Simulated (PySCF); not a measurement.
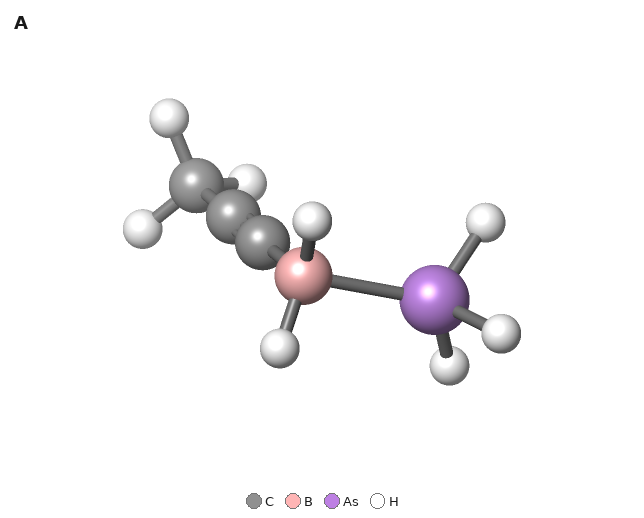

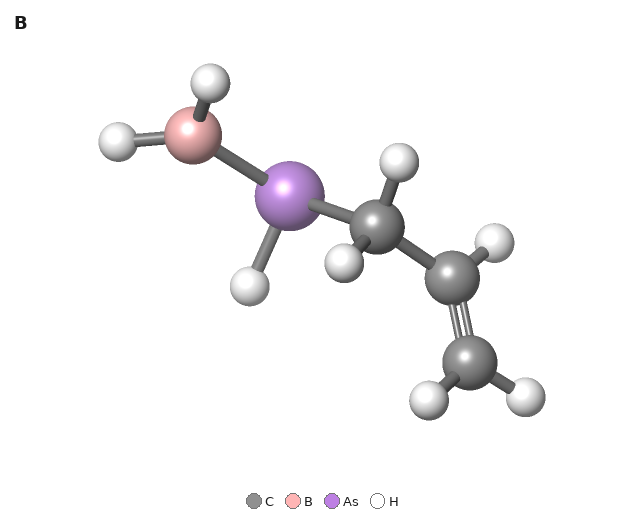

2 stationary structures of one formula. Geometries: PBE0-D3(BJ)/def2-SVP. Electronic energies: PBE0-D3(BJ)/def2-SVP (PySCF 2.14.0), without zero-point energy. No frequency run is at hand to confirm each as a minimum. Each is one conformer, not always the lowest.

Are they conformers, stereoisomers or constitutional isomers?

They are constitutional isomers of C3H8AsB: A `CC#C[BH2-][AsH3+]`, B `B[AsH]CC=C`.

Rank them by energy, lowest first.

B is lowest; A lies 59.1 kJ/mol above it.

Run times: of two timed runs behind this (PBE0-D3(BJ)/def2-SVP geometry optimisation), the shorter needed 48 s of wall time and the longer 72 s, on one thread of Arm Neoverse V1 or Arm Neoverse V2. Shared hosts.
